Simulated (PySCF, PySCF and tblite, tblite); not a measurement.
# C₃H₄FN: conformers and averaged spectra, part 2 of 2

PySCF and tblite. Atoms count from 0. Earlier steps stand in the parts before.

## (10) Excited states, conformer 2: B3LYP/def2-SVPD

The job: settings as JSON, then the geometry in Å.

```
{"job": {"xc": "B3LYP", "basis": "def2-SVPD", "nstates": 6, "ntriplets": 0, "kind": "uv"}, "charge": 0, "multiplicity": 1}
N      2.374331    -0.615597     0.824244
C      1.450394    -0.083044     0.376577
C      0.285409     0.572273    -0.204427
C     -0.944199    -0.318921    -0.259255
F     -1.334296    -0.659765     1.002240
H      0.059652     1.475322     0.385080
H      0.539539     0.907017    -1.223346
H     -1.764743     0.225733    -0.755994
H     -0.735259    -1.239885    -0.828271
```

What it wrote:

```text
coarse grid: 7888 points
cycle   1  E = -271.0002868559  dE =  4.800e-01  |g| = 5.614e-01  |ddm| = 3.820e+00
cycle   2  E = -270.7628740249  dE =  2.374e-01  |g| = 1.201e+00  |ddm| = 1.753e+00
cycle   3  E = -271.0622647287  dE = -2.994e-01  |g| = 1.710e-01  |ddm| = 1.263e+00
cycle   4  E = -271.0675969148  dE = -5.332e-03  |g| = 6.477e-02  |ddm| = 1.860e-01
cycle   5  E = -271.0683692184  dE = -7.723e-04  |g| = 1.341e-02  |ddm| = 6.703e-02
cycle   6  E = -271.0684088674  dE = -3.965e-05  |g| = 2.842e-03  |ddm| = 1.887e-02
cycle   7  E = -271.0684105909  dE = -1.723e-06  |g| = 5.186e-04  |ddm| = 3.667e-03
final grid: 77712 points
cycle   8  E = -271.1108692274  dE = -2.189e-05  |g| = 4.960e-03  |ddm| = 5.722e-02
cycle   9  E = -271.1108641200  dE =  5.107e-06  |g| = 7.329e-03  |ddm| = 1.123e-02
cycle  10  E = -271.1108740171  dE = -9.897e-06  |g| = 1.018e-03  |ddm| = 6.000e-03
cycle  11  E = -271.1108742026  dE = -1.855e-07  |g| = 4.064e-04  |ddm| = 1.276e-03
cycle  12  E = -271.1108742348  dE = -3.226e-08  |g| = 1.179e-04  |ddm| = 4.334e-04
cycle  13  E = -271.1108742378  dE = -2.924e-09  |g| = 1.800e-05  |ddm| = 1.177e-04
cycle  14  E = -271.1108742378  dE = -6.719e-11  |g| = 4.791e-06  |ddm| = 3.218e-05
converged SCF energy = -271.1108742378

Static polarisability (au): isotropic 41.752, principal 35.274 37.387 52.597

Singlet excitations
state   eV       nm        f      main configurations
  1   7.5754    163.7   0.00032   H-1->L 0.60, H-1->L+2 0.18, H->L+1 0.14
  2   7.8315    158.3   0.01204   H->L 0.53, H-1->L+1 0.36
  3   7.9227    156.5   0.00178   H->L+1 0.80, H-1->L 0.13
  4   8.5395    145.2   0.02947   H->L+2 0.48, H->L 0.34, H-1->L+1 0.12
  5   8.6117    144.0   0.00294   H-1->L+2 0.72, H-1->L 0.23
  6   8.6994    142.5   0.00734   H-2->L 0.92
```

Wall time 8.5 s (1 thread of Arm Neoverse V2, shared host); peak memory 0.55 GiB.

This run: HOMO -9.35 eV, LUMO -0.28 eV; dipole 4.60 D; S1 7.58 eV.

## (11) The ensemble: properties at PBE0/pcSseg-1

The job: settings as JSON, then the geometry in Å.

```
{"job": {"study": "conf", "smiles": "N#CCCF", "search": {"seed": 3162, "n_embed": 60, "ff_keep": 14, "window": 3.0, "nmax": 3, "temps": [200, 250, 298.15, 350, 400], "t_ref": 298.15, "order": 0.001, "geom": true}, "level": {"nmr": {"xc": "PBE0", "basis": "pcSseg-1"}, "j": {"xc": "B3LYP", "basis": "pcJ-1"}, "uv": {"xc": "B3LYP", "basis": "def2-SVPD", "nstates": 6, "ntriplets": 0}}, "kind": "conf"}, "charge": 0, "multiplicity": 1}
N      2.567074    -0.861249     0.227924
C      1.598974    -0.232231     0.153520
C      0.362039     0.527911     0.057648
C     -0.852799    -0.367884    -0.146754
F     -1.965797     0.419491    -0.225902
H      0.230774     1.120363     0.977077
H      0.438347     1.240074    -0.779369
H     -0.752593    -0.951459    -1.076625
H     -0.963225    -1.069932     0.695979
```

What it wrote:

```text
conformer  sym    E(xTB)   E(DFT)   G(298.15 K)  weight  dipole/D
    1     Cs      0.000    0.000    0.000   0.5371    2.134
    2     C1      0.936    0.496    0.088   0.4629    4.598

mean shielding (ppm) by class
class atoms           200 K      250 K   298.15 K      350 K      400 K
  0 N  0             -44.69    -44.604    -44.547    -44.502    -44.469
  1 C  1             64.012     63.859     63.757     63.677      63.62
  2 C  2            164.164    164.093    164.045    164.007     163.98
  3 C  3            104.844    104.824    104.811    104.801    104.793
  4 F  4             412.35    412.213    412.121    412.049    411.997
  5 H  5,6           28.846     28.858     28.866     28.873     28.877
  6 H  7,8           26.772     26.773     26.773     26.774     26.774
```

It took 71 s on 1 thread of Arm Neoverse V2, shared host. This counts the runs that the step sums up.

The search (ETKDG, MMFF94s, GFN2-xTB) embedded 60 structures, kept 2 distinct ones after the force field and 2 after xTB; 2 were carried on (window 3.0 kcal/mol at the search's own energies). Energies: PBE0/pcSseg-1 with D3(BJ).

The conformers at 298 K:

```tsv
no.	group	mirror pair	ΔE xTB	ΔE DFT	ΔG	weight (%)	μ (D)	C1–C2–C3–F4 (°)	A, B, C (GHz)
1	Cs	no	0.00	0.00	0.00	53.7	2.13	180	27.86, 2.28, 2.17
2	C1	yes	0.94	0.50	0.09	46.3	4.60	63	11.72, 3.19, 2.71
```

Energies in kcal/mol. ΔG holds xTB vibrations and rotation, symmetry numbers and mirror pairs.

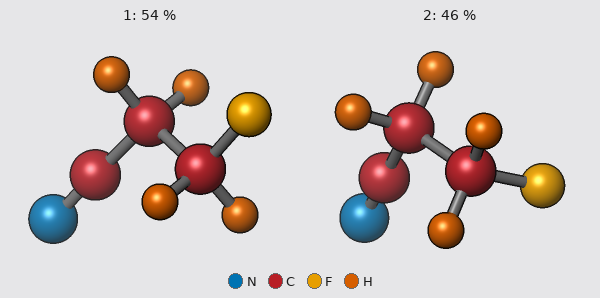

Conformers, most populated first.

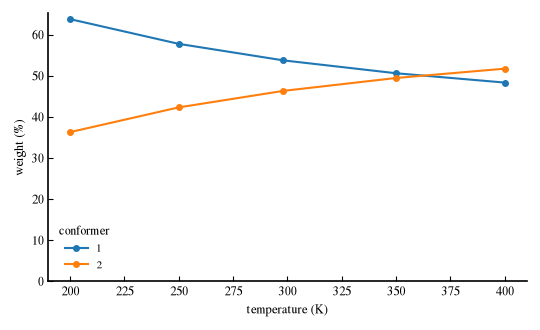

Weights against temperature.

Other ways of weighting, at the same temperature:

```tsv
scheme	1	2	mean μ (D)
DFT free energy	54	46	3.27
DFT energy, symmetry counted	54	46	3.28
DFT energy alone	70	30	2.88
xTB energy, symmetry counted	71	29	2.85
xTB free energy	71	29	2.85
lowest conformer only	100	0	2.13
equal weights	50	50	3.37
```

Shifts against references run at the same level (¹³C TMS 184.4, ¹⁵N NH3 265.7, ¹⁹F CFCl3 177.2, ¹H TMS 31.27 ppm of shielding), by class of atoms, at 298 K:

```tsv
atoms	environment	no. 1	no. 2	average
C1	nitrile carbon	119.5	122.0	120.7
C3	sp3 CH2 bonded to F	79.4	79.8	79.6
C2	sp3 CH2 α to a nitrile	19.8	21.0	20.4
H7, H8	hydrogen on an sp3 CH2 bonded to F	4.50	4.49	4.49
H5, H6	hydrogen on an sp3 CH2 α to a nitrile	2.50	2.29	2.40
N0	nitrile nitrogen	310.9	309.5	310.2
F4	fluorine on an sp3 carbon	-235.9	-233.6	-234.9
```

Couplings (Hz, B3LYP/pcJ-1; one pair named for each class), from conformers that hold 100 % of the weight:

```tsv
pair	bonds	no. 1	no. 2	average
C3–F4	1	-244.9	-249.4	-247.0
C3–H7	1	159.8	158.1	159.0
C2–H5	1	141.9	138.5	140.3
C1–C2	1	67.1	69.2	68.1
C2–C3	1	41.4	40.2	40.8
N0–C1	1	-18.8	-18.8	-18.8
F4–H7	2	52.5	52.8	52.6
C2–F4	2	29.8	21.1	25.8
H5–H6	2	-17.9	-19.3	-18.6
C1–H5	2	-10.5	-9.7	-10.1
H7–H8	2	-9.8	-10.2	-10.0
C3–H5	2	-7.7	-3.4	-5.7
N0–C2	2	3.4	3.4	3.4
C2–H7	2	-1.1	-0.1	-0.6
F4–H5	3	6.6	26.2	15.7
C1–F4	3	19.2	1.1	10.8
H5–H7	3	14.2	3.5	9.3
H5–H8	3	6.1	8.4	7.2
C1–H7	3	1.0	8.8	4.6
N0–H5	3	-1.6	-1.6	-1.6
N0–C3	3	-1.0	-0.6	-0.8
```

Effective distances for nuclear Overhauser effects, ⟨r⁻⁶⟩^(−1/6) over all pairs of two classes (Å): H5···H7 2.63.

Lowest and brightest singlet by conformer (B3LYP/def2-SVPD): no. 1 7.63 and 8.62 eV; no. 2 7.58 and 8.54 eV.

## (12) Summary of results

What follows sums up all 2 parts.

| quantity | value |
| --- | --- |
| conformers | 2; the first in weight is no. 1 (Cs), 54 % at 298 K |
| root-mean-square dipole | 3.50 D |
| averaged ¹³C shifts (PBE0/pcSseg-1) | 120.7, 79.6, 20.4 ppm |
| averaged ¹H shifts (PBE0/pcSseg-1) | 4.49, 2.40 ppm |
| averaged ¹⁹F shifts (PBE0/pcSseg-1) | -234.9 ppm |

**Reading.** At 298 K conformer 1 holds 54 % of the ensemble (64 % at 200 K, 48 % at 400 K). Among conformers over 5 %, C1 differs by 2.5 ppm, while the average moves by 0.4 ppm from 200 to 400 K. Among vicinal couplings, F4–H5 differs most between the conformers listed (6.6 for no. 1, 26.2 for no. 2; average 15.7 Hz).
